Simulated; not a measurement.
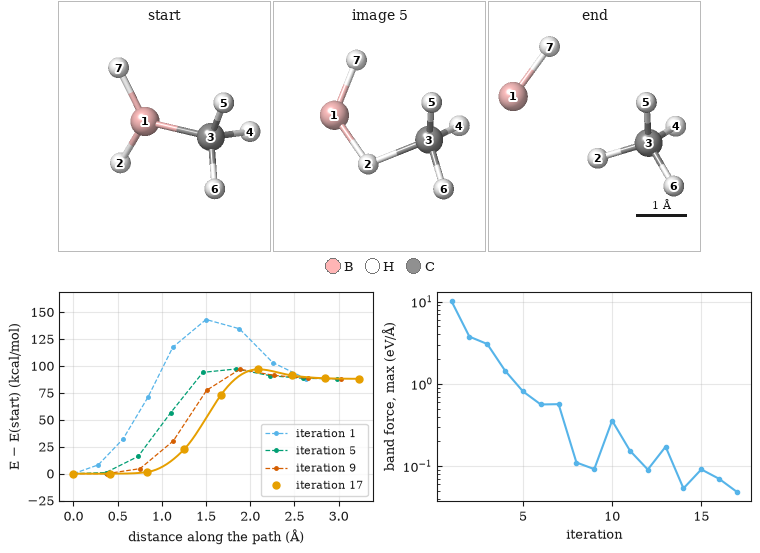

A search for the minimum-energy path of CH5B by the nudged elastic band. Images are numbered from 0 (start) to 8 (end). The plot follows the band through its iterations. Style: ball-and-stick. Shown at a tilt.

The calculation used RKS B3LYP-D4/def2-SVP. Run with 7 movable images; climbing image; force threshold 0.05 eV/Å; iteration limit 60; starting path through a guess of the saddle point.

Q: Judge this run.

A: The result is final at these settings. The band converged in 17 iterations. The largest component of the band force went from 10 to 0.049 eV/Å. The climbing image converged on the top of the path. Its vibrational analysis gives one imaginary mode (981i cm⁻¹), as a transition state must have. The first iteration put the highest image at 143.2 kcal/mol. Forward barrier 96.9 kcal/mol, backward barrier 8.8 kcal/mol, with image 5 at the top; the reaction energy is +88.1 kcal/mol.

Cost: 100 s on 1 thread of Arm Neoverse V2 (shared host), peak memory 0.097 GiB.
